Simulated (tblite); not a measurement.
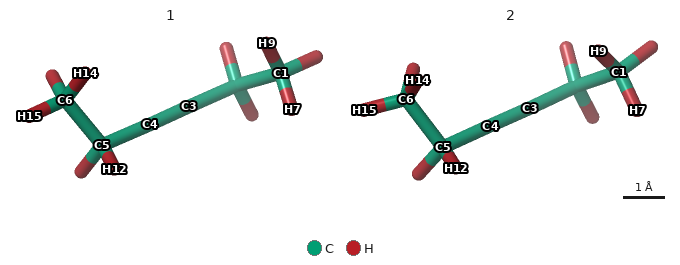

Two geometries of C6H10, drawn at one scale. One is the start of a relaxation, the other its converged end. Style: stick. Shown at a tilt.

Computed with GFN2-xTB geometry optimisation, gas phase (tblite 0.8.0). 

Which one is relaxed?

Answer. Structure 1 is the relaxed one. The energy falls by 7.71 kcal/mol in 64 geometry steps. An H atom moves most after the best rigid fit: 0.55 Å. By element the largest moves are H 0.55 Å, C 0.13 Å. Near-neighbour distances that change, for instance: C–H 1.132 → 1.095 Å, C–C 1.488 → 1.451 Å, C–H 1.109 → 1.088 Å, C–C 1.218 → 1.198 Å. Among the angles between lasting bonds that change: C–C–H 105.2° → 110.4°, C–C–C 106.5° → 111.5°, H–C–H 113.0° → 108.7°. Groups turn about C–C by about 30°.
